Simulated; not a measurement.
# Is the response still linear at 0.25 V/Å? H-SiSi-Cl chair under HfGe2As4, AB

The dipole of a slab grows in proportion to a weak field along its normal. Does the weak-field slope carry to a strong field?

**Method.** Plane waves with PAW datasets (the program's set soft_2), PBE-D3(BJ); atoms held at their relaxed places, 18 Å of vacuum, dipole correction, cell area 12.72 Å², 18×18 k-points, smearing 0.05 eV. Without field the slab has no gap over 0.05 eV.

```
  run  field (V/Å)  dipole (e·Å)
run 1        −0.03       0.02364
run 2         0.00       0.06275
run 3         0.03       0.10178
run 4         0.25             ?
```

**Question.** What value belongs in the row marked “?”, and how far can the other rows tell?

A least-squares line through the 3 rows shown has slope 1.302333 and intercept 0.062723; no row lies more than 0.00003 e·Å off it. A perfect conductor with that slope would be 180.95 × 1.30233 / 12.72 = 18.53 Å thick. At 0.25 it gives 1.302333 × 0.25 + 0.062723 = 0.38831 e·Å, beyond the rows fitted. Rounding and scatter of the rows alone allow about ±0.00022 e·Å there.

The run itself gives 0.38190 e·Å: a miss of −0.00641 e·Å. That is 2.0 % of the induced dipole, a small departure from the straight line.

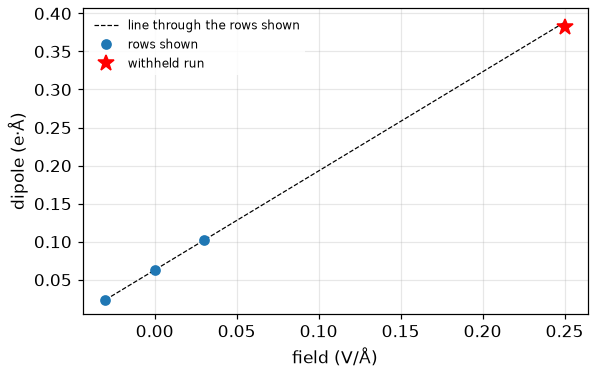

The fit and the withheld run.

**Limits.** Ions are held, so this is the electronic response. Of the series that stay linear within 1 %, this collection keeps about one in seven, and it keeps all that bend. With a small gap or none the response hangs on mesh and smearing, which were not varied here. Spin-orbit coupling is left out, which changes the bands of elements this heavy.

Measured cost of this study's runs, whether or not they are used above (HfSi2Ge2As4HCl, 11 atoms, cutoff 420 eV), all on 4 threads of Intel Xeon Platinum 8375C at 2.90GHz (Ice Lake), shared host:

| run | level | k-mesh | runs | wall time |
| --- | --- | --- | --- | --- |
| cell relaxation | PBE-D3(BJ) | 12×12×1 | 1 | 4 min |
| SCF, bands and DOS | PBE-D3(BJ) | 18×18×1 | 2 | 83 to 85 s each |
| SCF and bands | PBE-D3(BJ) | 18×18×1 | 4 | 56 to 61 s each |
| SCF and bands | PBE, spin-orbit | 12×12×1 | 2 | 4.3 to 4.9 min each |

[Logs are printed without paths, hosts, clocks, repeated set-up lines and the standing remarks that a program may print on its own settings, such as how far it seeks lower states.]
